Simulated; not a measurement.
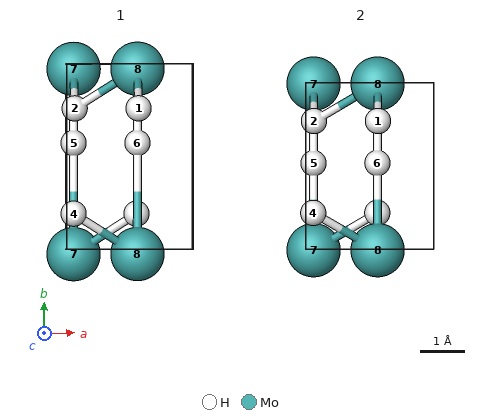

Two geometries of crystalline MoH$_{3}$ (a generated structure, set up in P1) (coarse preliminary run), drawn at one scale. One is the start of a relaxation, the other its converged end. A ball-and-stick model of the cell of the calculation, seen along the c axis.

Theory: DFT PBE, scalar-relativistic, plane waves, PAW. (plane-wave cutoff 420 eV; k-point mesh 6 × 4 × 4; occupations gaussian; smearing width 0.1 eV; collinear spin; cell and atoms relaxed; force threshold 0.04 eV/Å; at most 70 steps)

Which geometry has the lower energy?

Structure 1 is the relaxed one. Over 8 accepted moves (10 points after the start) the energy falls by 8.5 meV per atom. The largest force component goes from 0.18 to 0.019 eV/Å. Pressure: 0.54 GPa at the start and −0.02 GPa at the end. The SCF was repeated twice at an unchanged geometry on a basis and grid sized afresh for the cell, which shifted the energy by 1.3 meV per atom at most. The largest moves relative to the cell, 0.24 Å, are those of H atoms. Largest moves by element: H 0.24 Å, Mo 0.09 Å. Cell: a 2.926 → 2.897 Å (−1.0 %), b 3.807 → 4.234 Å (+11.2 %), c 5.062 → 5.002 Å (−1.2 %), β 89.4° → 88.9°. Volume +8.8 %. Near-neighbour distances that change, for instance: H–Mo 1.990 → 2.541 Å, H–Mo 1.818 → 1.694 Å, Mo–Mo 2.910 → 2.865 Å, Mo–Mo 2.926 → 2.897 Å. Among the angles between lasting bonds that change: Mo–H–Mo 100.6° → 97.3°, Mo–H–Mo 100.5° → 98.0°, Mo–H–Mo 101.4° → 98.8°. The space group stays P1 (No. 1). The program noted that the starting moments weren't kept. The run took 3.7 min on 1 thread of Intel(R) Xeon(R) Processor @ 2.70GHz (shared host), peak memory 0.47 GiB.

Limits of the set-up: the k-point mesh is coarse for a cell with partly filled bands.
